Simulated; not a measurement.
# Nb2Si2O: one candidate of a structure search, part 2 of 3

Aim: relax a trial structure of Nb2Si2O and see where it ends.

DFT PBE, scalar-relativistic, plane waves, PAW. The steps go on from the part before.

**3. Coarse relaxation**

File input.yaml:

```yaml
crystal:
  lattice:
    - [-1.94804712, 1.94804712, 4.55632861]
    - [1.94804712, -1.94804712, 4.55632861]
    - [1.94804712, 1.94804712, -4.55632861]
  atoms:
    - { symbol: Nb, position: [0.37259999, 0.37259999, 0.0] }
    - { symbol: Nb, position: [0.62740001, 0.62740001, 0.0] }
    - { symbol: Si, position: [0.75, 0.25, 0.5] }
    - { symbol: Si, position: [0.25, 0.75, 0.5] }
    - { symbol: O, position: [0.0, 0.0, 0.0] }
basis:
  ecutwfc: 420
kpoints:
  mp_grid: { grid: [6, 6, 6] }
hamiltonian:
  xc: pbe
scf:
  occupations: { method: gaussian, width: 0.1 }
  lower_state_search: "off"
output:
  forces: true
  stress: true
  eigenvalues: true
relax:
  adjacent_minimum: "off"
  f_tol: 0.04
  max_steps: 70
  cell: { stress_tol: 0.4 }
```

Run with:

```console
dft run input.yaml --threads 1 --pin off --max-ram 2560MiB --backend cpu --events-out ev --progress --plain --runs-dir out
```

Output:

```text
Warning: RAYON_NUM_THREADS=1 ignored (pool sized by the plan → 1); use --threads N
Engine: dft, x86_64-unknown-linux-gnu
Pseudopotentials: kind: paw
Pseudopotential: Nb, paw, valence charge 13, recommended cutoff 420 eV (normal), Nb.paw
Pseudopotential: Si, paw, valence charge 4, recommended cutoff 420 eV (normal), Si.paw
Pseudopotential: O, paw, valence charge 6, recommended cutoff 420 eV (normal), O.paw
Functional definition: PBE
  parameter kappa = 0.804
  parameter beta = 0.06672455060314922
  exchange = pbe_x(kappa = kappa, mu = beta*pi^2/3)
  correlation = pbe_c(beta = beta)
Crystal: 5 atoms, lattice volume = 69.163 Å³
Basis set: ecut = 420 eV, 1347 PW (Γ), exchange–correlation on 72×72×72 points (8 copies of the dense FFT grid, shifted against one another)
Bands: 25, of which v1, the nominal top of the filled ones, is band 20 counted from 1 (19 counted from 0)
Symmetry: 16 space group operations
Space group: I4/mmm (ITA 139), of the structure as read, at distance tolerance 4.1e-5 Å
k-points: 30 of 216
Non-local potential: Nb, projectors of the file, l = 0: 3, l = 1: 2, l = 2: 2, l = 3: 1
Non-local potential: Si, projectors of the file, l = 0: 2, l = 1: 2, l = 2: 2
Non-local potential: O, projectors of the file, l = 0: 2, l = 1: 2, l = 2: 1
PAW form: soft (Blöchl's): semilocal exchange-correlation on the pseudo side does not see the compensation charge
PAW one-centre angular grid: Nb, 590 points (default); XC on 64 Gauss nodes
PAW one-centre angular grid: Si, 110 points (default); XC on 64 Gauss nodes
PAW one-centre angular grid: O, 110 points (default); XC on 64 Gauss nodes
Initial density: superposition of atomic densities (neutral atoms: chi_scale 0, normalization atom), corrected by the library's trained network
Initial wavefunctions: pseudopotential atomic-orbital guess
Functional: x = pbe(κ = 0.804, μ = 0.2195149727645171), c = pbe(β = 0.06672455060314922)
SCF iter   1: F=—  HF=-10933.539842 eV  |F-HF|=—  |Δ(HF+E_count)|=         —  Δρ=1.38e-2  dr2=1.12e-1  ethr=1.77e-3  ⟨swp⟩=6.0  Hψ=3508  notcnv=0
preconditioner: auto → Kerker (q_TF=auto, 2.490 Å⁻¹)  [metal: Δε(μ)=0.065 eV  Ē_g=6.410 eV  σ=0.100 eV  W_gap=0.35  n_scr=14 (ndim 8)  ℏωp=21.9 eV  f_vac=0.000  D(μ)=2.69/eV (n_scr^D=22)]
SCF iter   2: F=—  HF=-10933.533510 eV  |F-HF|=—  |Δ(HF+E_count)|=   6.33e-3  Δρ=6.96e-3  dr2=2.63e-2  ethr=2.81e-4  ⟨swp⟩=1.0  Hψ=991  notcnv=0
SCF iter   3: F=—  HF=-10933.531887 eV  |F-HF|=—  |Δ(HF+E_count)|=   1.62e-3  Δρ=1.08e-3  dr2=9.14e-4  ethr=6.59e-5  ⟨swp⟩=1.0  Hψ=737  notcnv=0
SCF iter   4: F=—  HF=-10933.531880 eV  |F-HF|=—  |Δ(HF+E_count)|=   7.02e-6  Δρ=2.53e-4  dr2=5.63e-5  ethr=2.29e-6  ⟨swp⟩=2.2  Hψ=1069  notcnv=0
SCF iter   5: F=—  HF=-10933.531888 eV  |F-HF|=—  |Δ(HF+E_count)|=   7.63e-6  Δρ=5.41e-5  dr2=3.36e-6  ethr=1.41e-7  ⟨swp⟩=2.0  Hψ=992  notcnv=0
SCF iter   6: F=—  HF=-10933.531888 eV  |F-HF|=—  |Δ(HF+E_count)|=   1.02e-7  Δρ=1.89e-5  dr2=2.62e-7  ethr=8.41e-9  ⟨swp⟩=2.1  Hψ=1077  notcnv=0
SCF iter   7: F=-10933.531888 eV  HF=-10933.531888 eV  |F-HF|=2.11e-9  |Δ(HF+E_count)|=   5.88e-8  Δρ=4.52e-6  dr2=1.61e-8  ethr=2.50e-10  ⟨swp⟩=6.2  Hψ=2894  notcnv=0
SCF 1 converged in 7 iterations: F = -10933.531888 eV  dr2 = 1.61e-8
relax step   1: F+E_penalty+E_count = -10933.53188786 eV  Δ(F+E_penalty+E_count) = +0.000e0 eV  max|allowed force component| = 3.602e0 eV/Å  Δτ_max = 0.0000 Å  P = +49.443 GPa  Ω = 69.163 Å³  (7 SCF iters, dr2 threshold 1.00e-7 eV, accepted)
Crystal: 5 atoms, lattice volume = 76.923 Å³
Basis set: ecut = 420 eV, 1491 PW (Γ), exchange–correlation on 72×72×72 points (8 copies of the dense FFT grid, shifted against one another)
Initial density: handed on by an earlier stage of this run
Initial wavefunctions: those handed on with the density
SCF iter   1: F=—  HF=-10935.839825 eV  |F-HF|=—  |Δ(HF+E_count)|=         —  Δρ=3.70e-2  dr2=2.01e0  ethr=3.10e-3  ⟨swp⟩=5.0  Hψ=2970  notcnv=0
preconditioner: auto → Kerker (q_TF=auto, 2.447 Å⁻¹)  [metal: Δε(μ)=0.033 eV  Ē_g=6.068 eV  σ=0.100 eV  W_gap=0.18  n_scr=14 (ndim 8)  ℏωp=20.7 eV  f_vac=0.000  D(μ)=4.23/eV (n_scr^D=36)]
SCF iter   2: F=—  HF=-10935.651273 eV  |F-HF|=—  |Δ(HF+E_count)|=   1.89e-1  Δρ=1.45e-2  dr2=4.72e-1  ethr=3.10e-3  ⟨swp⟩=1.5  Hψ=1018  notcnv=0  defer=3
SCF iter   3: F=—  HF=-10935.578375 eV  |F-HF|=—  |Δ(HF+E_count)|=   7.29e-2  Δρ=5.13e-3  dr2=2.66e-2  ethr=1.18e-3  ⟨swp⟩=2.0  Hψ=901  notcnv=0  defer=7
SCF iter   4: F=—  HF=-10935.573147 eV  |F-HF|=—  |Δ(HF+E_count)|=   5.23e-3  Δρ=2.83e-3  dr2=7.95e-3  ethr=6.64e-5  ⟨swp⟩=2.1  Hψ=1344  notcnv=0  defer=10
SCF iter   5: F=—  HF=-10935.572302 eV  |F-HF|=—  |Δ(HF+E_count)|=   8.45e-4  Δρ=6.32e-4  dr2=3.35e-4  ethr=1.99e-5  ⟨swp⟩=1.1  Hψ=742  notcnv=0  defer=10
SCF iter   6: F=—  HF=-10935.572316 eV  |F-HF|=—  |Δ(HF+E_count)|=   1.37e-5  Δρ=1.17e-4  dr2=9.35e-6  ethr=8.39e-7  ⟨swp⟩=2.0  Hψ=1103  notcnv=0  defer=10
SCF iter   7: F=—  HF=-10935.572319 eV  |F-HF|=—  |Δ(HF+E_count)|=   3.53e-6  Δρ=3.53e-5  dr2=1.48e-6  ethr=2.34e-8  ⟨swp⟩=2.2  Hψ=953  notcnv=0  defer=10
SCF iter   8: F=-10935.572319 eV  HF=-10935.572320 eV  |F-HF|=2.05e-7  |Δ(HF+E_count)|=   2.42e-7  Δρ=1.66e-5  dr2=2.52e-7  ethr=1.25e-9  ⟨swp⟩=6.5  Hψ=3162  notcnv=0
SCF 2 converged in 8 iterations: F = -10935.572319 eV  dr2 = 2.52e-7
relax step   2: F+E_penalty+E_count = -10935.57231933 eV  Δ(F+E_penalty+E_count) = -2.040e0 eV  max|allowed force component| = 2.103e0 eV/Å  Δτ_max = 0.0405 Å  P = +24.498 GPa  Ω = 76.923 Å³  energy of the carried Pulay correction = -1.027e-2 eV  (8 SCF iters, dr2 threshold 5.00e-7 eV, accepted)
Crystal: 5 atoms, lattice volume = 81.878 Å³
Basis set: ecut = 420 eV, 1621 PW (Γ), exchange–correlation on 72×72×72 points (8 copies of the dense FFT grid, shifted against one another)
SCF iter   1: F=—  HF=-10936.792256 eV  |F-HF|=—  |Δ(HF+E_count)|=         —  Δρ=3.38e-2  dr2=1.57e0  ethr=3.10e-3  ⟨swp⟩=5.9  Hψ=3075  notcnv=0
preconditioner: auto → Kerker (q_TF=auto, 2.421 Å⁻¹)  [metal: Δε(μ)=0.008 eV  Ē_g=5.789 eV  σ=0.100 eV  W_gap=0.05  n_scr=14 (ndim 8)  ℏωp=20.1 eV  f_vac=0.000  D(μ)=4.20/eV (n_scr^D=32)]
SCF iter   2: F=—  HF=-10936.661187 eV  |F-HF|=—  |Δ(HF+E_count)|=   1.31e-1  Δρ=1.17e-2  dr2=2.74e-1  ethr=3.10e-3  ⟨swp⟩=1.3  Hψ=1003  notcnv=0  defer=2
SCF iter   3: F=—  HF=-10936.626847 eV  |F-HF|=—  |Δ(HF+E_count)|=   3.43e-2  Δρ=4.36e-3  dr2=1.99e-2  ethr=6.84e-4  ⟨swp⟩=1.4  Hψ=757  notcnv=0  defer=8
SCF iter   4: F=—  HF=-10936.623389 eV  |F-HF|=—  |Δ(HF+E_count)|=   3.46e-3  Δρ=2.49e-3  dr2=8.59e-3  ethr=4.97e-5  ⟨swp⟩=2.0  Hψ=1167  notcnv=0  defer=9
SCF iter   5: F=—  HF=-10936.622600 eV  |F-HF|=—  |Δ(HF+E_count)|=   7.89e-4  Δρ=5.34e-4  dr2=4.13e-4  ethr=2.15e-5  ⟨swp⟩=1.1  Hψ=738  notcnv=0  defer=9
SCF iter   6: F=—  HF=-10936.622550 eV  |F-HF|=—  |Δ(HF+E_count)|=   5.00e-5  Δρ=1.51e-4  dr2=2.15e-5  ethr=1.03e-6  ⟨swp⟩=2.5  Hψ=1061  notcnv=0  defer=12
SCF iter   7: F=—  HF=-10936.622552 eV  |F-HF|=—  |Δ(HF+E_count)|=   2.51e-6  Δρ=2.56e-5  dr2=6.25e-7  ethr=5.38e-8  ⟨swp⟩=1.3  Hψ=767  notcnv=0  defer=12
SCF iter   8: F=-10936.622553 eV  HF=-10936.622553 eV  |F-HF|=8.64e-9  |Δ(HF+E_count)|=   2.71e-7  Δρ=6.65e-6  dr2=5.12e-8  ethr=1.25e-9  ⟨swp⟩=6.7  Hψ=3166  notcnv=0
SCF 3 converged in 8 iterations: F = -10936.622553 eV  dr2 = 5.12e-8
relax step   3: F+E_penalty+E_count = -10936.62255270 eV  Δ(F+E_penalty+E_count) = -1.050e0 eV  max|allowed force component| = 1.652e0 eV/Å  Δτ_max = 0.0540 Å  P = +12.586 GPa  Ω = 81.878 Å³  energy of the carried Pulay correction = -1.628e-2 eV  (8 SCF iters, dr2 threshold 5.00e-7 eV, accepted)
[... from here on, the SCF cycles and remarks between the steps are left out ...]
relax step   4: F+E_penalty+E_count = -10937.49070817 eV  Δ(F+E_penalty+E_count) = -8.682e-1 eV  max|allowed force component| = 7.913e-1 eV/Å  Δτ_max = 0.0609 Å  P = +4.697 GPa  Ω = 84.848 Å³  energy of the carried Pulay correction = -1.970e-2 eV  (7 SCF iters, dr2 threshold 5.00e-7 eV, accepted)
relax step   5: F+E_penalty+E_count = -10938.27891127 eV  Δ(F+E_penalty+E_count) = -7.882e-1 eV  max|allowed force component| = 2.501e-1 eV/Å  Δτ_max = 0.0485 Å  P = -0.863 GPa  Ω = 85.859 Å³  energy of the carried Pulay correction = -2.083e-2 eV  (6 SCF iters, dr2 threshold 5.00e-7 eV, accepted)
relax step   6: F+E_penalty+E_count = -10939.09441693 eV  Δ(F+E_penalty+E_count) = -8.155e-1 eV  max|allowed force component| = 1.871e-1 eV/Å  Δτ_max = 0.0107 Å  P = -4.214 GPa  Ω = 85.080 Å³  energy of the carried Pulay correction = -1.996e-2 eV  (6 SCF iters, dr2 threshold 5.00e-7 eV, accepted)
relax step   7: F+E_penalty+E_count = -10940.03153795 eV  Δ(F+E_penalty+E_count) = -9.371e-1 eV  max|allowed force component| = 1.062e-1 eV/Å  Δτ_max = 0.0216 Å  P = -5.754 GPa  Ω = 81.764 Å³  energy of the carried Pulay correction = -1.614e-2 eV  (6 SCF iters, dr2 threshold 5.00e-7 eV, accepted)
relax step   8: F+E_penalty+E_count = -10940.87634748 eV  Δ(F+E_penalty+E_count) = -8.448e-1 eV  max|allowed force component| = 9.451e-2 eV/Å  Δτ_max = 0.0152 Å  P = -3.702 GPa  Ω = 76.170 Å³  energy of the carried Pulay correction = -9.321e-3 eV  (6 SCF iters, dr2 threshold 5.00e-7 eV, accepted)
relax step   9: F+E_penalty+E_count = -10941.20663418 eV  Δ(F+E_penalty+E_count) = -3.303e-1 eV  max|allowed force component| = 3.965e-2 eV/Å  Δτ_max = 0.0020 Å  P = -1.418 GPa  Ω = 71.747 Å³  energy of the carried Pulay correction = -3.545e-3 eV  (6 SCF iters, dr2 threshold 5.00e-7 eV, accepted)
relax step  10: F+E_penalty+E_count = -10941.21196975 eV  Δ(F+E_penalty+E_count) = -5.336e-3 eV  max|allowed force component| = 5.202e-2 eV/Å  Δτ_max = 0.0016 Å  P = +0.290 GPa  Ω = 70.906 Å³  energy of the carried Pulay correction = -2.406e-3 eV  (6 SCF iters, dr2 threshold 5.00e-7 eV, accepted)
relax step  11: F+E_penalty+E_count = -10941.21200567 eV  Δ(F+E_penalty+E_count) = -3.592e-5 eV  max|allowed force component| = 2.026e-2 eV/Å  Δτ_max = 0.0018 Å  P = +0.052 GPa  Ω = 70.982 Å³  energy of the carried Pulay correction = -2.508e-3 eV  (6 SCF iters, dr2 threshold 1.69e-7 eV, accepted)
relax step  12: F+E_penalty+E_count = -10941.95550114 eV  Δ(F+E_penalty+E_count) = -7.435e-1 eV  max|allowed force component| = 6.847e-2 eV/Å  Δτ_max = 0.0000 Å  P = +7.984 GPa  Ω = 70.982 Å³  stress off target by 2.18e1 GPa  SCF on the basis re-selected at this cell (its energy is not comparable with the rows above)  (7 SCF iters)
relax step  13: F+E_penalty+E_count = -10942.17822837 eV  Δ(F+E_penalty+E_count) = -2.227e-1 eV  max|allowed force component| = 2.504e-1 eV/Å  Δτ_max = 0.0139 Å  P = +3.594 GPa  Ω = 72.161 Å³  energy of the carried Pulay correction = -1.749e-3 eV  (6 SCF iters, dr2 threshold 5.00e-7 eV, accepted)
relax step  14: F+E_penalty+E_count = -10942.22450462 eV  Δ(F+E_penalty+E_count) = -4.628e-2 eV  max|allowed force component| = 2.379e-1 eV/Å  Δτ_max = 0.0013 Å  P = -1.793 GPa  Ω = 74.007 Å³  energy of the carried Pulay correction = -4.818e-3 eV  (6 SCF iters, dr2 threshold 5.00e-7 eV, accepted)
relax step  15: F+E_penalty+E_count = -10942.23210529 eV  Δ(F+E_penalty+E_count) = -7.601e-3 eV  max|allowed force component| = 1.028e-2 eV/Å  Δτ_max = 0.0053 Å  P = +0.284 GPa  Ω = 73.166 Å³  energy of the carried Pulay correction = -3.409e-3 eV  (6 SCF iters, dr2 threshold 5.00e-7 eV, accepted)
relax step  16: F+E_penalty+E_count = -10942.23204534 eV  Δ(F+E_penalty+E_count) = +5.995e-5 eV  max|allowed force component| = 6.143e-3 eV/Å  Δτ_max = 0.0010 Å  P = -0.056 GPa  Ω = 73.311 Å³  energy of the carried Pulay correction = -3.650e-3 eV  (6 SCF iters, dr2 threshold 5.00e-7 eV, accepted)
iter 1 solved again at ethr=1.33e-6 eV; its pass at ethr=3.10e-3 eV (dr2=5.33e-4 eV) is discarded
SCF iter   1: F=—  HF=-10942.239789 eV  |F-HF|=—  |Δ(HF+E_count)|=         —  Δρ=4.39e-4  dr2=2.30e-5  ethr=1.33e-6  ⟨swp⟩=2.6  Hψ=5204  notcnv=0
preconditioner: auto → Kerker (q_TF=auto, 2.466 Å⁻¹)  [metal: Δε(μ)=0.036 eV  Ē_g=6.801 eV  σ=0.100 eV  W_gap=0.20  n_scr=20 (ndim 8)  ℏωp=21.2 eV  f_vac=0.000  D(μ)=4.04/eV (n_scr^D=42)]
SCF iter   2: F=—  HF=-10942.239798 eV  |F-HF|=—  |Δ(HF+E_count)|=   9.40e-6  Δρ=2.17e-4  dr2=4.11e-6  ethr=5.75e-8  ⟨swp⟩=2.0  Hψ=1013  notcnv=0
SCF iter   3: F=—  HF=-10942.239875 eV  |F-HF|=—  |Δ(HF+E_count)|=   7.66e-5  Δρ=2.82e-5  dr2=8.71e-8  ethr=1.03e-8  ⟨swp⟩=2.0  Hψ=1094  notcnv=0
iter 4 did not close the SCF: its close was put off for the readings that it lacked (scf_convergence_deferred on its scf_iter line)
SCF iter   4: F=-10942.239876 eV  HF=-10942.239876 eV  |F-HF|=2.05e-9  |Δ(HF+E_count)|=   4.59e-7  Δρ=2.48e-6  dr2=1.92e-9  ethr=2.18e-10  ⟨swp⟩=2.0  Hψ=1105  notcnv=0
iter 5 did not close the SCF: its close was put off for the readings that it lacked (scf_convergence_deferred on its scf_iter line)
SCF iter   5: F=-10942.239876 eV  HF=-10942.239876 eV  |F-HF|=2.91e-11  |Δ(HF+E_count)|=   2.33e-9  Δρ=4.61e-7  dr2=1.58e-10  ethr=4.81e-12  ⟨swp⟩=2.0  Hψ=1104  notcnv=0
SCF iter   6: F=-10942.239876 eV  HF=-10942.239876 eV  |F-HF|=5.46e-12  |Δ(HF+E_count)|=  5.82e-11  Δρ=1.23e-7  dr2=1.33e-11  ethr=1.00e-12  ⟨swp⟩=2.0  Hψ=2198  notcnv=0
SCF 17 converged in 6 iterations: F = -10942.239876 eV  dr2 = 1.33e-11
relax step  17: F+E_penalty+E_count = -10942.23987554 eV  Δ(F+E_penalty+E_count) = -7.830e-3 eV  max|allowed force component| = 5.780e-3 eV/Å  Δτ_max = 0.0000 Å  P = +0.025 GPa  Ω = 73.311 Å³  stress off target by 2.58e-1 GPa  SCF on the basis re-selected at this cell (its energy is not comparable with the rows above)  (6 SCF iters)
basis re-selected at this cell: Δ(F+E_penalty+E_count) = -7.830e-3 eV, ΔP = +0.082 GPa vs the last step (what re-selecting the basis moved, of the pressure what is left beyond the Pulay correction that the steps carried, after the strain that the cell walked since its last selection, with what the two solves' SCF thresholds leave and, on support functions, any second-order correction that the steps lacked; it is no measure of the basis error at this ecutwfc). This SCF's stress stands 2.58e-1 GPa from its target on what of the cell is left free (relax.cell.stress_tol is 4.00e-1 GPa) and its largest allowed force component is 5.78e-3 eV/Å (relax.f_tol is 4.00e-2 eV/Å): within both
SCF converged after 6 iterations
Free energy (F): -10942.239876 eV
Harris-Foulkes:  -10942.239876 eV  (|F-HF|=5.46e-12)
Internal energy: -10942.219679 eV  (E = F + TS)
E sigma→0 (E₀):  -10942.229777 eV
Entropy (-TS):   -0.020196 eV (-4.039 meV/atom)
Fermi energy:    14.063444 eV
--- Per-component energies (eV) ---
  E_band       = -170.956538
  E_kinetic    = 1046.502778
  E_local      = -2135.326389  (includes V_loc(G=0)·N_el)
  E_nonlocal   = 341.946199
  E_hartree    = 722.957873
  E_xc         = -536.905927
  E_vxc        = -615.796964  (∫ρ·V_xc dr)
  E_paw        = -7329.683834  (= ΣΔE_a)
  E_vpaw       = -254.200222  (= ΣTr[D̂ρ^β])
  E_aug_tail   = 0.002302  (compensation charges beyond the density's cutoff)
  E_ewald      = -3051.712682
  E_smearing   = -0.020196  (= −TS)
  E_closure    = 0.000000  (closes the sum)
  Σ components = -10942.239876   (vs F -10942.239876, Δ=0.00e0)
--- Forces (eV/Å), atoms counted from 1 ---
  atom   1  Nb     0.00000000     0.00000000     0.00578046
  atom   2  Nb    -0.00000000    -0.00000000    -0.00578046
  atom   3  Si     0.00000000    -0.00000000     0.00000000
  atom   4  Si     0.00000000     0.00000000     0.00000000
  atom   5  O     -0.00000000     0.00000000     0.00000000
  max |Σ_I F_I| component: 1.09e-18 eV/Å
--- Stress (GPa, compression-positive) ---
       -0.090731      -0.000000       0.000000
       -0.000000      -0.090731       0.000000
        0.000000       0.000000       0.257885
  P = ⅓ Tr σ = 0.0255 GPa (0.255 kbar)
--- Band table (eV; the first three rows and the last of 30) ---
  k-point 0: bands = ["-41.3992", "-41.3221", "-17.7955", "-17.3759", "-17.3759", "-17.3108", "-17.3108", "-17.1622", "-4.6170", "0.8755", "7.4566", "10.0064", "10.0064", "10.6413", "11.0309", "11.0309", "11.0335", "11.2028", "11.6059", "13.5991", "13.9605", "14.2618", "14.2618", "15.6562", "16.0686"]
  k-point 1: bands = ["-41.3890", "-41.3124", "-17.7711", "-17.4439", "-17.4355", "-17.3712", "-17.3680", "-17.1499", "-4.5123", "1.5373", "8.0988", "8.8155", "9.3979", "9.5002", "9.5419", "10.5953", "11.6324", "11.8694", "12.9077", "13.4335", "14.2168", "14.5950", "14.6611", "15.5995", "15.6559"]
  k-point 2: bands = ["-41.3688", "-41.2932", "-17.7250", "-17.5632", "-17.5530", "-17.4820", "-17.4811", "-17.1265", "-4.3598", "3.5235", "7.1040", "7.5793", "8.6288", "8.6354", "9.3957", "10.5673", "10.8003", "11.6227", "12.7817", "14.3789", "14.5610", "14.9791", "15.3709", "15.7984", "16.3103"]
  k-point 29: bands = ["-41.3986", "-41.3226", "-17.7743", "-17.3772", "-17.3772", "-17.3095", "-17.3095", "-17.1866", "-4.6096", "0.8970", "8.3699", "8.7078", "9.8545", "9.8545", "10.6943", "11.1842", "11.1842", "11.3817", "11.6653", "14.2009", "14.7861", "14.7861", "15.7801", "15.9274", "16.0056"]
--- Relaxed structure (15 steps of the walk, 15 accepted, 2 SCFs on fresh bases) ---
  F+E_penalty+E_count = -10942.23987554 eV   max|allowed force component| = 5.780e-3 eV/Å   (the final SCF, on the basis selected at the relaxed cell)
  cell:  # Å, volume = 73.3109 Å³
    - [-1.643401017615467, 1.643401017615467, 6.78612151217033]
    - [1.643401017615467, -1.643401017615467, 6.78612151217033]
    - [1.643401017615467, 1.643401017615467, -6.78612151217033]
  atoms:
    - { symbol: Nb, position: [0.39806339947592045, 0.39806339947592045, 1.342290344146324e-34] }
    - { symbol: Nb, position: [0.6019366005240797, 0.6019366005240797, 1.559840980057832e-35] }
    - { symbol: Si, position: [0.75, 0.25, 0.5] }
    - { symbol: Si, position: [0.25, 0.75, 0.5] }
    - { symbol: O, position: [-1.1421850514707327e-18, -1.1421850514707327e-18, 5.225151167103365e-35] }
```

Wall time 48 s (1 thread of AMD EPYC 7R43 (Zen 3), shared host); peak memory 0.5 GiB.

Step by step:

```csv
step,E - E(step 1) (eV/cell),largest force component (eV/Å),pressure (GPa),volume (Å³)
1,0.0000,3.6020,49.44,69.16
2,-2.0404,2.1030,24.50,76.92
3,-3.0907,1.6520,12.59,81.88
4,-3.9588,0.7913,4.70,84.85
5,-4.7470,0.2501,-0.86,85.86
6,-5.5625,0.1871,-4.21,85.08
7,-6.4996,0.1062,-5.75,81.76
8,-7.3445,0.0945,-3.70,76.17
9,-7.6747,0.0397,-1.42,71.75
10,-7.6801,0.0520,0.29,70.91
11,-7.6801,0.0203,0.05,70.98
12,-8.4236,0.0685,7.98,70.98
13,-8.6463,0.2504,3.59,72.16
14,-8.6926,0.2379,-1.79,74.01
15,-8.7002,0.0103,0.28,73.17
16,-8.7002,0.0061,-0.06,73.31
17,-8.7080,0.0058,0.03,73.31
```

Step 1 is the start. Steps 12, 17 each repeat the geometry before them on a plane-wave basis chosen anew, so the energy can jump there without any move.

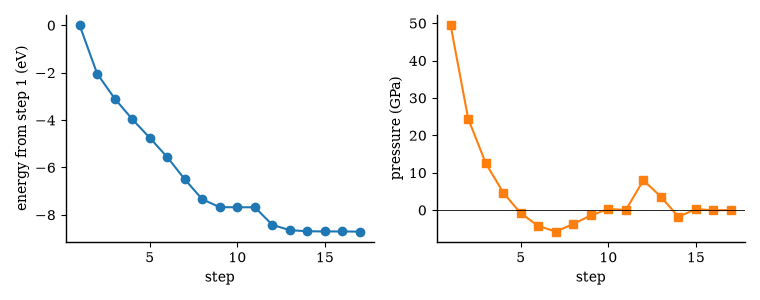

Energy and pressure along the relaxation.

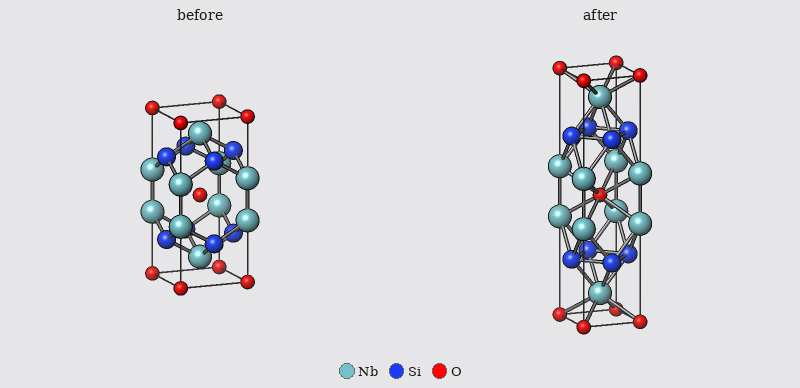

Before and after, at one scale.

Lengths and angles in the start's conventional setting:

|  | before | after | change |
| --- | --- | --- | --- |
| a (Å) | 3.896 | 3.287 | -15.6 % |
| b (Å) | 3.896 | 3.287 | -15.6 % |
| c (Å) | 9.113 | 13.572 | +48.9 % |
| volume (Å³/atom) | 13.83 | 14.66 | +6.0 % |
| shortest distance (Å) | 2.246 | 2.324 | +3.5 % |
| space group (0.01 Å) | I4/mmm | I4/mmm | same |

Forces and stress were held to the start's 16 operations: a distortion of lower symmetry was not tested.

(Part 2 of 3 ends here.)
